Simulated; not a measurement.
# Run report: C18HF, geometry relaxation (part 4 of 4)

Continued. System: C18HF (slab, 20 atoms in the cell). Method: DFT PBE, scalar-relativistic, plane waves, PAW, no spin polarisation; cutoff 420 eV, 2×2×1 k-mesh, Gaussian smearing of 0.02 eV. It belongs to a series of runs on one base structure; here: end point A relaxed.

Geometry of the input (Å; fractional positions):
```
7.3980  0.0000  0.0000
-3.6990  6.4069  0.0000
0.0000  0.0000  12.0000
C  0.0000  0.0000  0.0833
C  0.2222  0.1111  0.0833
C  0.0000  0.3333  0.0833
C  0.2222  0.4444  0.0833
C  -0.0000  0.6667  0.0833
C  0.2222  0.7778  0.0833
C  0.3333  0.0000  0.0833
C  0.5556  0.1111  0.0833
C  0.3333  0.3333  0.0833
C  0.5556  0.4444  0.0833
C  0.3333  0.6667  0.0833
C  0.5556  0.7778  0.0833
C  0.6667  0.0000  0.0833
C  0.8889  0.1111  0.0833
C  0.6667  0.3333  0.0833
C  0.8889  0.4444  0.0833
C  0.6667  0.6667  0.0833
C  0.8889  0.7778  0.0833
F  0.6241  0.1241  0.2375
H  0.7567  0.1916  0.2708
```

Trajectory as extended XYZ, continued:
```
20
Lattice="7.3980 0.0000 0.0000 -3.6990 6.4069 0.0000 0.0000 0.0000 12.0000" Properties=species:S:1:pos:R:3:forces:R:3 step=20 energy=-5340.76538
C    -0.1576   -0.0817    0.9260   -0.0143   0.0162  -0.0031
C     1.0817    0.6345    0.9260   -0.0094   0.0057  -0.0008
C    -1.3771    2.0540    0.9354   -0.0023  -0.0251  -0.0016
C    -0.1566    2.7583    0.9326    0.0004  -0.0175   0.0058
C    -2.6177    4.1777    0.9261   -0.0270  -0.0119  -0.0013
C    -1.3767    4.8938    0.9263    0.0199   0.0127  -0.0002
C     2.3220   -0.0821    0.9256    0.0082  -0.0104  -0.0006
C     3.5399    0.6213    0.9256    0.0186  -0.0128   0.0005
C     1.0824    2.0414    0.9279   -0.0080  -0.0123  -0.0002
C     2.3223    2.7585    0.9263    0.0153   0.0100  -0.0010
C    -0.1581    4.1911    0.9283    0.0004   0.0277   0.0002
C     1.0818    4.9057    0.9263   -0.0154   0.0033  -0.0006
C     4.7797   -0.0952    0.9257   -0.0195   0.0090   0.0005
C     6.0211    0.6201    0.9282    0.0152   0.0109  -0.0037
C     3.5396    2.0547    0.9258    0.0056   0.0079   0.0010
C     4.7784    2.7714    0.9282   -0.0114   0.0029   0.0002
C     2.3222    4.1894    0.9261    0.0118  -0.0100   0.0010
C     3.5403    4.8925    0.9249    0.0082  -0.0154   0.0018
F     5.7735    1.7104    4.1548    0.0420   0.0254  -0.1008
H     5.9976    1.8546    3.2539   -0.0385  -0.0165   0.1030
20
Lattice="7.3980 0.0000 0.0000 -3.6990 6.4069 0.0000 0.0000 0.0000 12.0000" Properties=species:S:1:pos:R:3:forces:R:3 step=21 energy=-5340.76755
C    -0.1720   -0.0926    0.9233    0.0019   0.0071   0.0005
C     1.0672    0.6233    0.9240   -0.0129  -0.0075  -0.0008
C    -1.3913    2.0420    0.9330    0.0075  -0.0111   0.0061
C    -0.1706    2.7466    0.9313   -0.0015  -0.0087   0.0040
C    -2.6325    4.1662    0.9245   -0.0101   0.0052   0.0001
C    -1.3905    4.8830    0.9250   -0.0055   0.0070  -0.0014
C     2.3082   -0.0936    0.9244    0.0053  -0.0039  -0.0009
C     3.5262    0.6098    0.9248    0.0019  -0.0091  -0.0004
C     1.0681    2.0299    0.9266   -0.0060   0.0049   0.0004
C     2.3086    2.7475    0.9254    0.0007   0.0068  -0.0005
C    -0.1722    4.1806    0.9274    0.0126   0.0039  -0.0008
C     1.0673    4.8947    0.9254   -0.0098  -0.0041   0.0004
C     4.7652   -0.1062    0.9245   -0.0078   0.0006  -0.0030
C     6.0071    0.6091    0.9253    0.0095   0.0098   0.0054
C     3.5258    2.0437    0.9250   -0.0012   0.0025  -0.0013
C     4.7637    2.7600    0.9267   -0.0016   0.0019   0.0020
C     2.3083    4.1778    0.9252   -0.0030  -0.0112  -0.0008
C     3.5262    4.8809    0.9235    0.0156  -0.0003  -0.0012
F     5.9401    1.8086    4.1762    0.0423   0.0424  -0.1934
H     6.0858    1.9588    3.2585   -0.0383  -0.0365   0.1855
20
Lattice="7.3980 0.0000 0.0000 -3.6990 6.4069 0.0000 0.0000 0.0000 12.0000" Properties=species:S:1:pos:R:3:forces:R:3 step=22 energy=-5340.76971
C    -0.1845   -0.1025    0.9246    0.0201  -0.0028   0.0036
C     1.0543    0.6129    0.9256   -0.0102  -0.0111  -0.0010
C    -1.4035    2.0310    0.9354    0.0006   0.0014   0.0045
C    -0.1829    2.7358    0.9339    0.0089   0.0018  -0.0027
C    -2.6454    4.1559    0.9265   -0.0009   0.0063   0.0006
C    -1.4028    4.8731    0.9268   -0.0097   0.0046  -0.0007
C     2.2960   -0.1042    0.9260    0.0031  -0.0077   0.0003
C     3.5142    0.5991    0.9270   -0.0002  -0.0069  -0.0004
C     1.0554    2.0193    0.9288   -0.0056   0.0152  -0.0010
C     2.2965    2.7375    0.9277   -0.0064   0.0100   0.0009
C    -0.1844    4.1708    0.9296    0.0125  -0.0043  -0.0006
C     1.0545    4.8844    0.9275   -0.0087  -0.0068   0.0001
C     4.7524   -0.1164    0.9266   -0.0052  -0.0015  -0.0029
C     5.9950    0.5991    0.9270   -0.0091   0.0079   0.0090
C     3.5136    2.0336    0.9275    0.0095   0.0081  -0.0020
C     4.7509    2.7497    0.9293   -0.0090  -0.0026  -0.0025
C     2.2961    4.1671    0.9273   -0.0021  -0.0123  -0.0013
C     3.5140    4.8703    0.9253    0.0099  -0.0035  -0.0021
F     6.0855    1.9349    4.1660    0.0223   0.0213  -0.1801
H     6.1636    2.0192    3.2317   -0.0200  -0.0170   0.1775
20
Lattice="7.3980 0.0000 0.0000 -3.6990 6.4069 0.0000 0.0000 0.0000 12.0000" Properties=species:S:1:pos:R:3:forces:R:3 step=24 energy=-5340.77111
C    -0.1979   -0.1113    0.9264    0.0066  -0.0056   0.0023
C     1.0401    0.6037    0.9268   -0.0067   0.0010   0.0000
C    -1.4172    2.0215    0.9370    0.0014   0.0048   0.0008
C    -0.1964    2.7264    0.9346    0.0052   0.0022  -0.0044
C    -2.6595    4.1470    0.9275   -0.0102  -0.0041   0.0006
C    -1.4166    4.8643    0.9277    0.0065  -0.0025  -0.0001
C     2.2822   -0.1137    0.9272    0.0061  -0.0015   0.0004
C     3.5004    0.5896    0.9283    0.0074  -0.0026  -0.0001
C     1.0412    2.0104    0.9297   -0.0068   0.0037  -0.0015
C     2.2826    2.7287    0.9286    0.0024  -0.0006   0.0002
C    -0.1979    4.1619    0.9303    0.0031  -0.0006  -0.0009
C     1.0403    4.8751    0.9287   -0.0125   0.0024  -0.0004
C     4.7383   -0.1255    0.9282   -0.0096  -0.0001   0.0000
C     5.9813    0.5903    0.9294   -0.0041  -0.0003   0.0059
C     3.4999    2.0247    0.9287    0.0082   0.0043  -0.0008
C     4.7367    2.7405    0.9305   -0.0110   0.0009   0.0010
C     2.2823    4.1576    0.9284    0.0103  -0.0010  -0.0005
C     3.5006    4.8610    0.9265    0.0026  -0.0046  -0.0002
F     6.2614    2.0463    4.1574   -0.0043   0.0024  -0.0923
H     6.2367    2.0717    3.2181    0.0071   0.0030   0.0960
20
Lattice="7.3980 0.0000 0.0000 -3.6990 6.4069 0.0000 0.0000 0.0000 12.0000" Properties=species:S:1:pos:R:3:forces:R:3 step=25 energy=-5340.77049 accepted=F
C    -0.1978   -0.1097    0.9266    0.0357  -0.0843   0.0012
C     1.0384    0.6042    0.9266    0.0500  -0.0697  -0.0004
C    -1.4157    2.0203    0.9371   -0.1227  -0.0089  -0.0005
C    -0.1963    2.7243    0.9340    0.0799   0.0961  -0.0012
C    -2.6603    4.1468    0.9276   -0.0462   0.0361   0.0010
C    -1.4163    4.8647    0.9275   -0.0051   0.0496   0.0005
C     2.2835   -0.1150    0.9270   -0.1015  -0.0202   0.0007
C     3.5004    0.5877    0.9284    0.0769   0.0769  -0.0005
C     1.0404    2.0101    0.9291   -0.0345   0.0494  -0.0005
C     2.2830    2.7293    0.9284   -0.0226   0.0408  -0.0007
C    -0.1978    4.1636    0.9299    0.0298  -0.0897  -0.0017
C     1.0385    4.8758    0.9286    0.0532  -0.0833   0.0006
C     4.7373   -0.1258    0.9286   -0.0323   0.0546  -0.0017
C     5.9817    0.5909    0.9299   -0.0269   0.0372   0.0057
C     3.4999    2.0263    0.9287    0.0426  -0.0722   0.0005
C     4.7348    2.7412    0.9307    0.0561  -0.0800  -0.0022
C     2.2838    4.1562    0.9283   -0.1073  -0.0096  -0.0010
C     3.5007    4.8591    0.9266    0.0707   0.0745  -0.0008
F     6.2611    2.0502    4.1575   -0.0028   0.0014  -0.0588
H     6.2393    2.0704    3.2189    0.0069   0.0014   0.0597
20
Lattice="7.3980 0.0000 0.0000 -3.6990 6.4069 0.0000 0.0000 0.0000 12.0000" Properties=species:S:1:pos:R:3:forces:R:3 step=26 energy=-5340.77124
C    -0.1978   -0.1113    0.9267   -0.0014   0.0053   0.0012
C     1.0398    0.6036    0.9268    0.0005  -0.0009   0.0000
C    -1.4173    2.0214    0.9372   -0.0012  -0.0099   0.0000
C    -0.1963    2.7263    0.9342    0.0039  -0.0075  -0.0016
C    -2.6599    4.1469    0.9276   -0.0038   0.0036   0.0003
C    -1.4165    4.8643    0.9276    0.0007   0.0116  -0.0001
C     2.2824   -0.1140    0.9271   -0.0053  -0.0097   0.0001
C     3.5006    0.5894    0.9283    0.0014  -0.0001  -0.0001
C     1.0410    2.0105    0.9294   -0.0074  -0.0011  -0.0012
C     2.2826    2.7289    0.9285    0.0034   0.0069  -0.0007
C    -0.1978    4.1620    0.9300    0.0003   0.0034  -0.0013
C     1.0398    4.8750    0.9286    0.0041  -0.0044  -0.0005
C     4.7379   -0.1255    0.9284   -0.0041  -0.0022   0.0006
C     5.9811    0.5904    0.9300    0.0081   0.0119   0.0024
C     3.5001    2.0249    0.9286   -0.0025   0.0019  -0.0002
C     4.7362    2.7405    0.9306    0.0028  -0.0044   0.0001
C     2.2825    4.1573    0.9283   -0.0084  -0.0064  -0.0004
C     3.5007    4.8606    0.9266    0.0053  -0.0017   0.0002
F     6.2608    2.0471    4.1569   -0.0023   0.0014  -0.0429
H     6.2384    2.0720    3.2187    0.0061   0.0022   0.0441
20
Lattice="7.3980 0.0000 0.0000 -3.6990 6.4069 0.0000 0.0000 0.0000 12.0000" Properties=species:S:1:pos:R:3:forces:R:3 step=27 energy=-5340.77144
C    -0.2005   -0.1124    0.9279   -0.0028  -0.0106  -0.0015
C     1.0357    0.6017    0.9271    0.0123  -0.0100   0.0000
C    -1.4200    2.0188    0.9378   -0.0297  -0.0090  -0.0043
C    -0.1991    2.7236    0.9335    0.0123   0.0159   0.0064
C    -2.6637    4.1454    0.9280   -0.0178  -0.0055  -0.0004
C    -1.4197    4.8632    0.9277    0.0117   0.0124   0.0002
C     2.2794   -0.1166    0.9274   -0.0148  -0.0064  -0.0001
C     3.4977    0.5869    0.9287    0.0183   0.0027   0.0007
C     1.0370    2.0088    0.9289   -0.0057   0.0012   0.0002
C     2.2795    2.7276    0.9283    0.0072   0.0150  -0.0015
C    -0.2005    4.1608    0.9295   -0.0049  -0.0057  -0.0008
C     1.0359    4.8730    0.9286    0.0071  -0.0063  -0.0002
C     4.7340   -0.1272    0.9293   -0.0127   0.0099   0.0017
C     5.9782    0.5894    0.9317    0.0001   0.0080  -0.0047
C     3.4972    2.0236    0.9289    0.0039  -0.0038   0.0013
C     4.7322    2.7385    0.9312    0.0122  -0.0066  -0.0017
C     2.2796    4.1547    0.9284   -0.0127  -0.0098   0.0001
C     3.4979    4.8582    0.9272    0.0137   0.0052   0.0012
F     6.2823    2.0662    4.1535    0.0015  -0.0006   0.0388
H     6.2754    2.0863    3.2165    0.0007   0.0037  -0.0353
20
Lattice="7.3980 0.0000 0.0000 -3.6990 6.4069 0.0000 0.0000 0.0000 12.0000" Properties=species:S:1:pos:R:3:forces:R:3 step=29 energy=-5340.77181
C    -0.2120   -0.1207    0.9277   -0.0001  -0.0025  -0.0025
C     1.0230    0.5925    0.9265   -0.0012   0.0056   0.0000
C    -1.4321    2.0091    0.9373   -0.0071  -0.0008  -0.0040
C    -0.2103    2.7144    0.9330   -0.0107   0.0018   0.0059
C    -2.6768    4.1369    0.9274    0.0018  -0.0044  -0.0009
C    -1.4315    4.8556    0.9270    0.0040  -0.0102   0.0002
C     2.2674   -0.1263    0.9269    0.0112   0.0079  -0.0008
C     3.4866    0.5777    0.9284    0.0020  -0.0047   0.0003
C     1.0241    2.0003    0.9280    0.0138  -0.0071   0.0021
C     2.2677    2.7200    0.9272   -0.0014  -0.0071   0.0005
C    -0.2118    4.1527    0.9285   -0.0060   0.0090   0.0022
C     1.0232    4.8638    0.9279   -0.0086   0.0089   0.0003
C     4.7211   -0.1355    0.9292    0.0022   0.0081  -0.0004
C     5.9665    0.5817    0.9317   -0.0137  -0.0031  -0.0046
C     3.4860    2.0154    0.9284    0.0049  -0.0008   0.0007
C     4.7196    2.7294    0.9305    0.0007  -0.0020   0.0000
C     2.2675    4.1450    0.9276    0.0162   0.0061   0.0005
C     3.4867    4.8489    0.9268   -0.0089  -0.0052   0.0005
F     6.3968    2.1483    4.1592   -0.0005   0.0008  -0.0317
H     6.3771    2.1611    3.2209    0.0012  -0.0004   0.0317
20
Lattice="7.3980 0.0000 0.0000 -3.6990 6.4069 0.0000 0.0000 0.0000 12.0000" Properties=species:S:1:pos:R:3:forces:R:3 step=30 energy=-5340.77184
C    -0.2144   -0.1222    0.9275   -0.0013   0.0041  -0.0019
C     1.0206    0.5909    0.9265   -0.0066  -0.0051   0.0000
C    -1.4349    2.0073    0.9371    0.0138   0.0071  -0.0028
C    -0.2128    2.7128    0.9334   -0.0066  -0.0018   0.0033
C    -2.6794    4.1353    0.9274    0.0081  -0.0023  -0.0007
C    -1.4338    4.8542    0.9270   -0.0145  -0.0066   0.0003
C     2.2652   -0.1279    0.9269    0.0065   0.0072  -0.0008
C     3.4845    0.5761    0.9285   -0.0125  -0.0034   0.0000
C     1.0217    1.9987    0.9282    0.0052   0.0070   0.0019
C     2.2655    2.7184    0.9273   -0.0052  -0.0032   0.0009
C    -0.2143    4.1514    0.9287    0.0083  -0.0048   0.0022
C     1.0205    4.8625    0.9280    0.0000   0.0002   0.0004
C     4.7184   -0.1368    0.9291    0.0098  -0.0057  -0.0007
C     5.9637    0.5804    0.9314    0.0043  -0.0131  -0.0034
C     3.4839    2.0138    0.9284   -0.0047   0.0031   0.0004
C     4.7170    2.7276    0.9305   -0.0023   0.0132   0.0000
C     2.2653    4.1433    0.9276   -0.0008   0.0024   0.0005
C     3.4843    4.8472    0.9268   -0.0020   0.0013   0.0001
F     6.4195    2.1652    4.1588   -0.0006  -0.0002  -0.0205
H     6.3982    2.1723    3.2208    0.0010   0.0007   0.0207
```

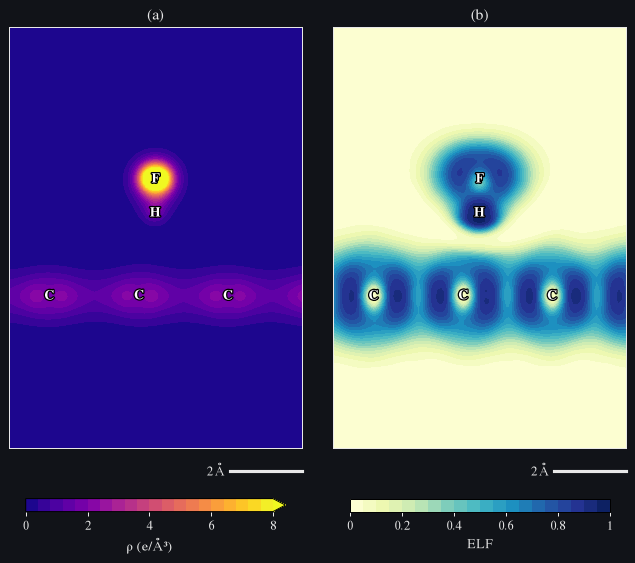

Figure 1. (a) valence charge density (pseudo); (b) electron localisation function on the (010) plane of the calculation cell, a cut from vacuum to vacuum. The section cuts through C, F and H sites. The density dies away to nearly zero in the vacuum. In a PAW calculation such maps are meaningful between the atoms, not at the nuclei.

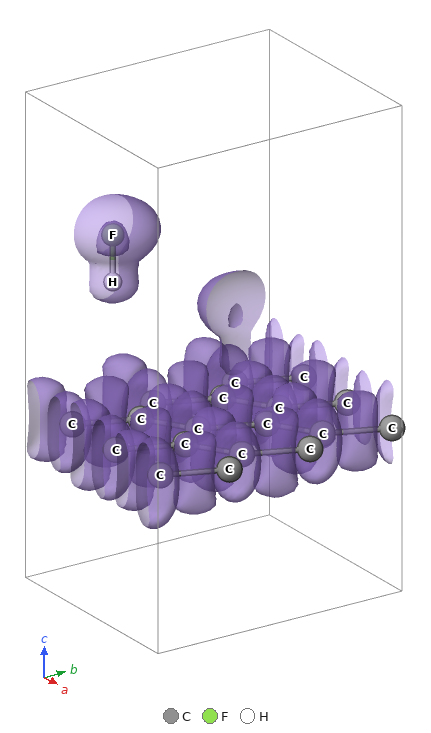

Figure 2. Isosurface of the electron localisation function at 0.7 (purple), seen slightly off an axis. Only the valence region is drawn (cores and ρ < 0.01 e/Å³ removed). Sticks mark near contacts. The ELF exceeds this value in 27 regions between bonded C–C atoms (shared pairs) and one joined region spread over several atoms (F, H), counted in one cell of 20 atoms. Counts are for one cell; the picture repeats the cell along the surface.

Key numbers:

- outcome: converged
- electrons treated: 80
- free energy: −5340.7718 eV
- Fermi energy: −1.340 eV
- gap on the k-point mesh: 0.19 eV
- final volume: 568.78 Å³
- largest force (length of the vector) at the end: 0.021 eV/Å
- hardware: 1 thread of Intel Xeon (Granite Rapids), 16 GiB of memory available, shared host
- wall time: 1.9 min
- peak memory: 0.73 GiB

Remarks:

The program warns: the exchange-correlation potential is rough where the density is thin. The k-point mesh may be coarse for a cell of this size, so the results may not be converged.
